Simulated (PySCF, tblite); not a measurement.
# C₃H₆N₄, a cluster of ions as drawn: infrared bands, interaction energy, NMR shifts, core binding energies and electronic excitations, part 2 of 4

tblite 0.8.0 and PySCF 2.14.0. Atoms count from 0, parts from 1. The steps go on from the part before.

## (5) Shielding tensors: PBE0/pcSseg-1

Job settings and geometry (Å):

```
{"job": {"kind": "nmr", "xc": "PBE0", "basis": "pcSseg-1"}, "charge": 0, "multiplicity": 1, "parts": [{"atoms": "0-7", "charge": 1, "multiplicity": 1}, {"atoms": "8-12", "charge": -1, "multiplicity": 1}]}
C     -0.600850     0.367576    -0.731157
N      0.627757     0.030776    -0.019759
H     -1.136661    -0.553039    -0.956977
H     -0.430152     0.910044    -1.666984
H     -1.224117     0.982273    -0.083333
H      1.227670    -0.545241    -0.602162
H      1.141812     0.872662     0.219398
H      0.297609    -0.820450     1.403134
N      0.091568    -1.337640     2.268691
C     -0.867841    -1.768226     2.819887
N     -1.723497    -2.111775     3.614412
C     -2.488970    -3.098387     3.934996
N     -3.212776    -3.921163     4.280890
```

With the program's defaults for keys left out, this is: GIAO PBE0/pcSseg-1 NMR shielding, non-relativistic, gas phase.

Standard output:

```text
coarse grid: 11232 points
cycle   1  E = -336.3232939109  dE =  1.124e+00  |g| = 6.494e-01  |ddm| = 3.212e+00
cycle   2  E = -335.9894253387  dE =  3.339e-01  |g| = 1.385e+00  |ddm| = 1.440e+00
cycle   3  E = -336.4142729170  dE = -4.248e-01  |g| = 1.938e-01  |ddm| = 1.023e+00
cycle   4  E = -336.4213692752  dE = -7.096e-03  |g| = 7.438e-02  |ddm| = 1.608e-01
cycle   5  E = -336.4223606736  dE = -9.914e-04  |g| = 2.717e-02  |ddm| = 5.626e-02
cycle   6  E = -336.4225069637  dE = -1.463e-04  |g| = 1.076e-02  |ddm| = 2.511e-02
cycle   7  E = -336.4225331170  dE = -2.615e-05  |g| = 2.183e-03  |ddm| = 8.056e-03
cycle   8  E = -336.4225340754  dE = -9.584e-07  |g| = 5.178e-04  |ddm| = 1.548e-03
final grid: 109824 points
cycle   9  E = -336.4550965162  dE = -2.745e-05  |g| = 7.541e-03  |ddm| = 2.163e-02
cycle  10  E = -336.4550928319  dE =  3.684e-06  |g| = 8.683e-03  |ddm| = 1.168e-02
cycle  11  E = -336.4551091428  dE = -1.631e-05  |g| = 1.037e-03  |ddm| = 6.254e-03
cycle  12  E = -336.4551093378  dE = -1.950e-07  |g| = 5.083e-04  |ddm| = 9.189e-04
cycle  13  E = -336.4551093888  dE = -5.102e-08  |g| = 1.483e-04  |ddm| = 3.660e-04
cycle  14  E = -336.4551093928  dE = -3.992e-09  |g| = 4.874e-05  |ddm| = 1.068e-04
cycle  15  E = -336.4551093932  dE = -4.234e-10  |g| = 2.141e-05  |ddm| = 3.576e-05
converged SCF energy = -336.4551093932

GIAO shielding tensors (ppm)
atom      isotropic    diamagn.    paramagn.     s11        s22        s33       span
  0 C      157.379     245.921     -88.542    138.578    147.712    185.849     47.271
  1 N      230.811     316.629     -85.818    215.935    225.034    251.465     35.530
  2 H       29.146      30.767      -1.621     25.147     27.815     34.474      9.327
  3 H       28.834      29.248      -0.415     23.785     26.783     35.933     12.149
  4 H       29.142      30.554      -1.413     25.204     27.652     34.569      9.365
  5 H       30.776      31.772      -0.996     24.733     27.639     39.956     15.222
  6 H       30.766      31.696      -0.930     24.647     27.648     40.004     15.357
  7 H       19.894      25.613      -5.719      6.978      7.058     45.647     38.669
  8 N      186.017     327.780    -141.763     80.762    143.491    333.797    253.035
  9 C       72.348     261.295    -188.946    -29.001    -24.196    270.242    299.244
 10 N      227.581     330.782    -103.202    154.587    196.061    332.094    177.507
 11 C       79.296     257.437    -178.140    -28.013    -26.616    292.518    320.531
 12 N       39.875     339.207    -299.331   -105.294    -92.952    317.872    423.166

== part 1 alone, relaxed ==
coarse grid: 5872 points
cycle   1  E = -96.0608365779  dE =  3.000e-01  |g| = 2.134e-01  |ddm| = 2.079e+00
cycle   2  E = -96.0666953466  dE = -5.859e-03  |g| = 2.001e-01  |ddm| = 3.843e-01
cycle   3  E = -96.0748126566  dE = -8.117e-03  |g| = 3.891e-02  |ddm| = 1.198e-01
cycle   4  E = -96.0750800012  dE = -2.673e-04  |g| = 5.457e-03  |ddm| = 2.093e-02
cycle   5  E = -96.0750853500  dE = -5.349e-06  |g| = 2.529e-03  |ddm| = 4.960e-03
final grid: 54432 points
cycle   6  E = -96.0821245236  dE = -1.788e-05  |g| = 4.231e-03  |ddm| = 1.066e-02
cycle   7  E = -96.0821235448  dE =  9.788e-07  |g| = 4.856e-03  |ddm| = 4.778e-03
cycle   8  E = -96.0821284421  dE = -4.897e-06  |g| = 3.029e-04  |ddm| = 2.538e-03
cycle   9  E = -96.0821284586  dE = -1.650e-08  |g| = 1.178e-04  |ddm| = 2.259e-04
cycle  10  E = -96.0821284615  dE = -2.894e-09  |g| = 1.868e-05  |ddm| = 7.015e-05
cycle  11  E = -96.0821284616  dE = -7.509e-11  |g| = 5.659e-07  |ddm| = 1.106e-05
converged SCF energy = -96.0821284616

GIAO shielding tensors (ppm)
atom      isotropic    diamagn.    paramagn.     s11        s22        s33       span
  0 C      155.198     247.559     -92.361    138.075    138.155    189.362     51.288
  1 N      221.184     316.937     -95.753    220.857    221.274    221.421      0.565
  2 H       28.057      27.993       0.064     23.965     25.767     34.439     10.474
  3 H       28.056      27.990       0.067     23.962     25.766     34.441     10.479
  4 H       28.055      27.991       0.064     23.966     25.762     34.436     10.470
  5 H       26.564      27.691      -1.127     19.993     22.652     37.049     17.056
  6 H       26.566      27.698      -1.132     19.987     22.661     37.051     17.064
  7 H       26.567      27.702      -1.135     19.984     22.665     37.052     17.068

== part 2 alone, relaxed ==
coarse grid: 5360 points
cycle   1  E = -240.0689788224  dE =  8.872e-01  |g| = 6.659e-01  |ddm| = 2.384e+00
cycle   2  E = -239.6974314567  dE =  3.715e-01  |g| = 1.469e+00  |ddm| = 1.673e+00
cycle   3  E = -240.1589453858  dE = -4.615e-01  |g| = 2.089e-01  |ddm| = 1.114e+00
cycle   4  E = -240.1680680798  dE = -9.123e-03  |g| = 5.554e-02  |ddm| = 1.656e-01
cycle   5  E = -240.1686234577  dE = -5.554e-04  |g| = 1.486e-02  |ddm| = 3.740e-02
cycle   6  E = -240.1686724806  dE = -4.902e-05  |g| = 1.531e-03  |ddm| = 1.090e-02
cycle   7  E = -240.1686729777  dE = -4.971e-07  |g| = 2.168e-04  |ddm| = 1.384e-03
final grid: 55392 points
cycle   8  E = -240.1945997371  dE = -1.022e-05  |g| = 3.554e-03  |ddm| = 1.552e-02
cycle   9  E = -240.1945998203  dE = -8.316e-08  |g| = 3.667e-03  |ddm| = 5.838e-03
cycle  10  E = -240.1946023374  dE = -2.517e-06  |g| = 6.367e-04  |ddm| = 2.501e-03
cycle  11  E = -240.1946024183  dE = -8.082e-08  |g| = 1.856e-04  |ddm| = 4.405e-04
cycle  12  E = -240.1946024239  dE = -5.651e-09  |g| = 9.985e-05  |ddm| = 1.762e-04
cycle  13  E = -240.1946024259  dE = -1.976e-09  |g| = 1.892e-05  |ddm| = 6.574e-05
cycle  14  E = -240.1946024259  dE = -6.446e-11  |g| = 7.873e-06  |ddm| = 1.799e-05
converged SCF energy = -240.1946024259

GIAO shielding tensors (ppm)
atom      isotropic    diamagn.    paramagn.     s11        s22        s33       span
  0 N       89.513     343.005    -253.492    -46.181     -4.098    318.818    364.999
  1 C       68.276     256.630    -188.353    -43.377    -42.382    290.588    333.965
  2 N      253.323     332.094     -78.771    200.171    213.877    345.921    145.750
  3 C       68.280     256.631    -188.351    -43.376    -42.378    290.593    333.969
  4 N       89.492     343.003    -253.511    -46.204     -4.129    318.807    365.011
```

It took 35 s on 1 thread of Arm Neoverse N1, shared host; peak memory 0.79 GiB.

The references, computed at this level on geometries of the same kind, shield at (ppm): ¹H TMS 31.72, ¹³C TMS 186.9, ¹⁵N NH3 267.7. Their shielding less the atom's gives the shift. The references are single molecules in the gas phase, so shifts against H2O, NH3, PH3, H3PO4 or CFCl3 are not on the usual liquid scales and can be off by tens of ppm. Each atom is listed at this fixed geometry, with no averaging over motion; a spectrum would average atoms that exchange fast.

```tsv
atoms	σ (ppm)	δ (ppm)
C9	72.3	114.6
C11	79.3	107.6
C0	157.4	29.5
H7	19.89	11.82
H3	28.83	2.88
H4	29.14	2.58
H2	29.15	2.57
H6	30.77	0.95
H5	30.78	0.94
N12	39.9	227.9
N8	186.0	81.7
N10	227.6	40.1
N1	230.8	36.9
```

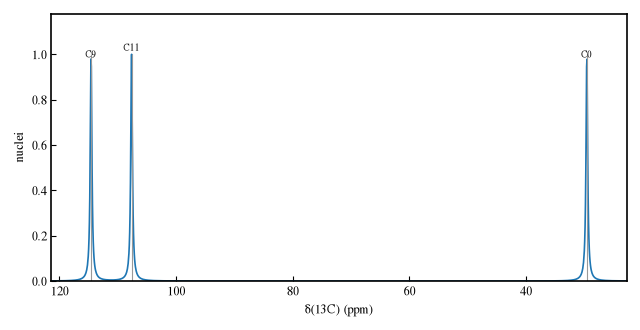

¹³C lines at the computed shifts, without couplings. Lines are broadened to a width of 0.34 ppm (Lorentzian).

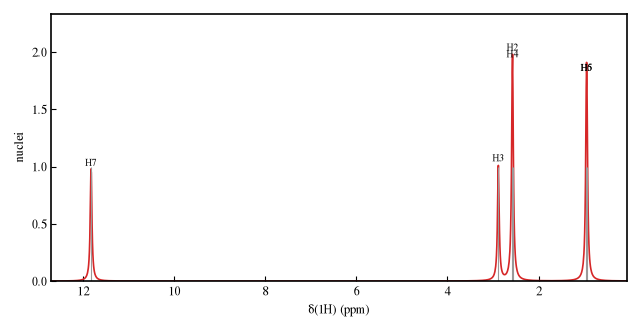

¹H lines at the computed shifts, without couplings. Lines are broadened to a width of 0.04 ppm (Lorentzian).

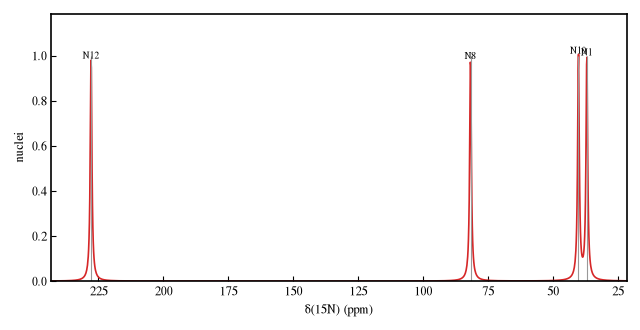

¹⁵N lines at the computed shifts, without couplings. Lines are broadened to a width of 0.76 ppm (Lorentzian).

The run also stored atomic charges by several schemes (e):

```tsv
atoms	Mulliken	IAO	Hirshfeld	ESP fit
C0	-0.15	-0.31	-0.06	-0.06
N1	-0.52	-0.51	-0.15	-0.26
N8	-0.42	-0.42	-0.20	-0.57
C9	0.61	0.38	0.20	0.60
N10	-0.53	-0.31	-0.13	-0.50
C11	0.33	0.23	0.11	0.58
N12	-0.32	-0.32	-0.27	-0.56
```

Mulliken charges:

C0 -0.15; N1 -0.52; H2 0.13; H3 0.12; H4 0.13; H5 0.20; H6 0.20; H7 0.22; N8 -0.42; C9 0.61; N10 -0.53; C11 0.33; N12 -0.32

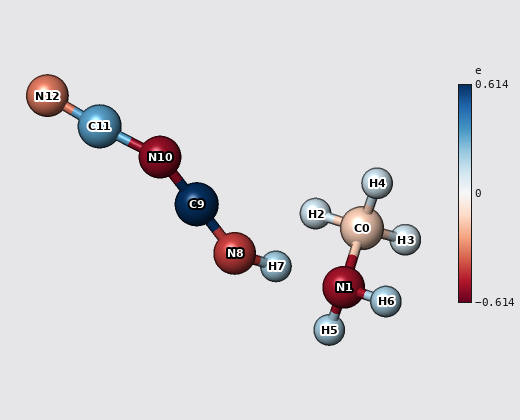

Mulliken charges, as colours on the atoms.

Mayer bond orders: C0–N1 0.97, N8–C9 2.12, C9–N10 1.66, N10–C11 1.15, C11–N12 2.94.

## (6) X-ray photoelectron lines: SCAN, X2C

Same as in step 5 but for these lines:

```diff
@@ -1,2 +1,2 @@
-{"job": {"kind": "nmr", "xc": "PBE0", "basis": "pcSseg-1"}, "charge": 0, "multiplicity": 1, "parts": [{"atoms": "0-7", "charge": 1, "multiplicity": 1}, {"atoms": "8-12", "charge": -1, "multiplicity": 1}]}
+{"job": {"kind": "xps", "holes": 3}, "charge": 0, "multiplicity": 1, "parts": [{"atoms": "0-7", "charge": 1, "multiplicity": 1}, {"atoms": "8-12", "charge": -1, "multiplicity": 1}]}
 C     -0.600850     0.367576    -0.731157
```

Method: delta-SCF UKS SCAN, pcX-2 on the ionised atom, pcseg-1 elsewhere, spin-free X2C.

Standard output:

```text
ground state, core basis on atom 0 (C), 159 functions
  cycle   1  E = -336.71950830  |g| = 6.89e-01
  cycle   2  E = -336.24059219  |g| = 1.54e+00
  cycle   3  E = -336.79789954  |g| = 3.55e-01
  cycle   4  E = -336.82663761  |g| = 9.01e-02
  cycle   5  E = -336.82793331  |g| = 4.70e-02
  cycle   6  E = -336.82831924  |g| = 2.72e-02
  cycle   7  E = -336.82851294  |g| = 5.97e-03
  cycle   8  E = -336.82851979  |g| = 2.07e-03
  cycle   9  E = -336.82852303  |g| = 4.68e-04
  E(ground) = -336.84697426 Eh
hole in C 1s of atom 0
  cycle   1  E = -325.53121162  |g| = 1.50e+00
  cycle   2  E = -316.17740339  |g| = 3.27e+00
  cycle   3  E = -322.24708224  |g| = 1.90e+00
  cycle   4  E = -325.88237997  |g| = 6.22e-01
  cycle   5  E = -325.95150906  |g| = 5.22e-01
  cycle   6  E = -326.02999984  |g| = 3.13e-01
  cycle   7  E = -326.07386967  |g| = 8.73e-02
  cycle   8  E = -326.07650193  |g| = 4.75e-02
  cycle   9  E = -326.07747374  |g| = 1.01e-02
  cycle  10  E = -326.07751562  |g| = 6.55e-03
  cycle  11  E = -326.07754041  |g| = 2.54e-03
  cycle  12  E = -326.07754448  |g| = 1.08e-03
  cycle  13  E = -326.07754686  |g| = 5.09e-04
  cycle  14  E = -326.07754650  |g| = 2.65e-04
  E(ion) = -326.09514377 Eh   <S^2> = 0.7706   hole on atom = 1.000   binding energy = 292.572 eV
ground state, core basis on atom 8 (N), 159 functions
  cycle   1  E = -336.84239746  |g| = 7.39e-02
  cycle   2  E = -336.84229344  |g| = 2.86e-02
  cycle   3  E = -336.84192199  |g| = 4.95e-02
  cycle   4  E = -336.84243909  |g| = 1.42e-02
  cycle   5  E = -336.84248366  |g| = 1.81e-03
  cycle   6  E = -336.84248413  |g| = 4.15e-04
  E(ground) = -336.85963547 Eh
hole in N 1s of atom 8
  cycle   1  E = -321.23877553  |g| = 1.87e+00
  cycle   2  E = -318.81251184  |g| = 2.69e+00
  cycle   3  E = -321.26244019  |g| = 1.07e+00
  cycle   4  E = -321.67720125  |g| = 7.28e-01
  cycle   5  E = -321.84916749  |g| = 4.81e-01
  cycle   6  E = -321.94762485  |g| = 1.43e-01
  cycle   7  E = -321.95550285  |g| = 3.82e-02
  cycle   8  E = -321.95606526  |g| = 1.37e-02
  cycle   9  E = -321.95614559  |g| = 4.60e-03
  cycle  10  E = -321.95615903  |g| = 1.56e-03
  cycle  11  E = -321.95616190  |g| = 7.99e-04
  cycle  12  E = -321.95616362  |g| = 6.30e-04
  cycle  13  E = -321.95616330  |g| = 3.34e-04
  E(ion) = -321.97357049 Eh   <S^2> = 0.7732   hole on atom = 1.000   binding energy = 405.070 eV
ground state, core basis on atom 9 (C), 159 functions
  cycle   1  E = -336.83411353  |g| = 5.74e-02
  cycle   2  E = -336.83403129  |g| = 2.43e-02
  cycle   3  E = -336.83378548  |g| = 3.98e-02
  cycle   4  E = -336.83414745  |g| = 9.39e-03
  cycle   5  E = -336.83416885  |g| = 1.23e-03
  cycle   6  E = -336.83416841  |g| = 3.07e-04
  E(ground) = -336.85425511 Eh
hole in C 1s of atom 9
  cycle   1  E = -325.47194022  |g| = 1.51e+00
  cycle   2  E = -321.35235296  |g| = 2.93e+00
  cycle   3  E = -325.00084880  |g| = 1.35e+00
  cycle   4  E = -325.48222938  |g| = 9.63e-01
  cycle   5  E = -325.73715898  |g| = 7.45e-01
  cycle   6  E = -325.98713905  |g| = 3.20e-01
  cycle   7  E = -326.01471239  |g| = 2.09e-01
  cycle   8  E = -326.03428146  |g| = 3.24e-02
  cycle   9  E = -326.03471220  |g| = 1.57e-02
  cycle  10  E = -326.03481996  |g| = 6.01e-03
  cycle  11  E = -326.03484208  |g| = 2.15e-03
  cycle  12  E = -326.03484748  |g| = 1.22e-03
  cycle  13  E = -326.03484996  |g| = 7.31e-04
  cycle  14  E = -326.03485113  |g| = 4.16e-04
  E(ion) = -326.05352050 Eh   <S^2> = 0.7889   hole on atom = 1.000   binding energy = 293.903 eV

== part 1 alone, relaxed ==
ground state, core basis on atom 0 (C), 89 functions
  cycle   1  E = -96.18748718  |g| = 2.39e-01
  cycle   2  E = -96.19006446  |g| = 2.25e-01
  cycle   3  E = -96.20181382  |g| = 4.97e-02
  cycle   4  E = -96.20231010  |g| = 1.06e-02
  cycle   5  E = -96.20232750  |g| = 5.13e-03
  cycle   6  E = -96.20233394  |g| = 4.14e-04
  E(ground) = -96.20672325 Eh
hole in C 1s of atom 0
  cycle   1  E = -84.69951039  |g| = 1.49e+00
  cycle   2  E = -84.27442444  |g| = 1.65e+00
  cycle   3  E = -85.19328253  |g| = 3.19e-01
  cycle   4  E = -85.22272023  |g| = 1.42e-01
  cycle   5  E = -85.23078750  |g| = 2.81e-02
  cycle   6  E = -85.23109373  |g| = 4.59e-03
  cycle   7  E = -85.23110902  |g| = 1.72e-03
  cycle   8  E = -85.23111226  |g| = 8.07e-04
  cycle   9  E = -85.23111331  |g| = 1.29e-04
  E(ion) = -85.23452876 Eh   <S^2> = 0.7674   hole on atom = 1.000   binding energy = 298.569 eV

== part 2 alone, relaxed ==
ground state, core basis on atom 0 (N), 101 functions
  cycle   1  E = -240.38103425  |g| = 6.84e-01
  cycle   2  E = -239.89123862  |g| = 1.62e+00
  cycle   3  E = -240.45202913  |g| = 3.71e-01
  cycle   4  E = -240.48524775  |g| = 7.48e-02
  cycle   5  E = -240.48629226  |g| = 2.31e-02
  cycle   6  E = -240.48640153  |g| = 5.82e-03
  cycle   7  E = -240.48639516  |g| = 7.41e-03
  cycle   8  E = -240.48640906  |g| = 8.71e-04
  cycle   9  E = -240.48640958  |g| = 2.64e-04
  E(ground) = -240.49623216 Eh
hole in N 1s of atom 0
  cycle   1  E = -225.11434880  |g| = 1.85e+00
  cycle   2  E = -222.85043663  |g| = 2.62e+00
  cycle   3  E = -225.35315038  |g| = 9.19e-01
  cycle   4  E = -225.62116512  |g| = 6.46e-01
  cycle   5  E = -225.72275443  |g| = 4.80e-01
  cycle   6  E = -225.82578260  |g| = 1.01e-01
  cycle   7  E = -225.82944187  |g| = 3.10e-02
  cycle   8  E = -225.82986357  |g| = 8.73e-03
  cycle   9  E = -225.82989824  |g| = 5.23e-03
  cycle  10  E = -225.82991312  |g| = 1.64e-03
  cycle  11  E = -225.82991687  |g| = 5.90e-04
  cycle  12  E = -225.82991676  |g| = 1.39e-04
  E(ion) = -225.83975797 Eh   <S^2> = 0.7858   hole on atom = 1.000   binding energy = 398.823 eV
ground state, core basis on atom 1 (C), 101 functions
  cycle   1  E = -240.47712301  |g| = 5.87e-02
  cycle   2  E = -240.47675467  |g| = 4.43e-02
  cycle   3  E = -240.47648675  |g| = 5.52e-02
  cycle   4  E = -240.47720318  |g| = 1.05e-02
  cycle   5  E = -240.47722441  |g| = 3.57e-03
  cycle   6  E = -240.47722744  |g| = 8.46e-04
  cycle   7  E = -240.47722852  |g| = 6.78e-05
  E(ground) = -240.49063261 Eh
hole in C 1s of atom 1
  cycle   1  E = -229.36370391  |g| = 1.51e+00
  cycle   2  E = -225.52572361  |g| = 3.08e+00
  cycle   3  E = -228.74959332  |g| = 1.39e+00
  cycle   4  E = -229.46673765  |g| = 9.19e-01
  cycle   5  E = -229.79695913  |g| = 5.09e-01
  cycle   6  E = -229.81738467  |g| = 4.45e-01
  cycle   7  E = -229.90440120  |g| = 1.28e-01
  cycle   8  E = -229.91110413  |g| = 4.06e-02
  cycle   9  E = -229.91176863  |g| = 8.13e-03
  cycle  10  E = -229.91183124  |g| = 3.34e-03
  cycle  11  E = -229.91185960  |g| = 2.22e-03
  cycle  12  E = -229.91187551  |g| = 1.06e-03
  cycle  13  E = -229.91187793  |g| = 2.72e-04
  E(ion) = -229.92269595 Eh   <S^2> = 0.7900   hole on atom = 1.000   binding energy = 287.568 eV
```

It took 89 s on 1 thread of Arm Neoverse N1, shared host; peak memory 0.66 GiB.

The holes in one table. −ε is the ground-state orbital energy:

```tsv
hole	stands for	ΔSCF (eV)	−ε (eV)	⟨S²⟩
C1s on C0	C0	292.57	275.1	0.771
N1s on N8	N8	405.07	386.4	0.773
C1s on C9	C9	293.90	276.8	0.789
```

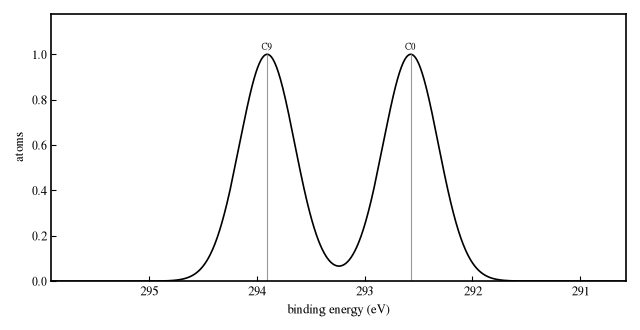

The C1s photoelectron lines, weighted by the number of atoms. Only 2 of the 3 C atoms are covered by sound results. Lines are broadened to a width of 0.60 eV (Gaussian).

(Part 2 of 4 ends here.)
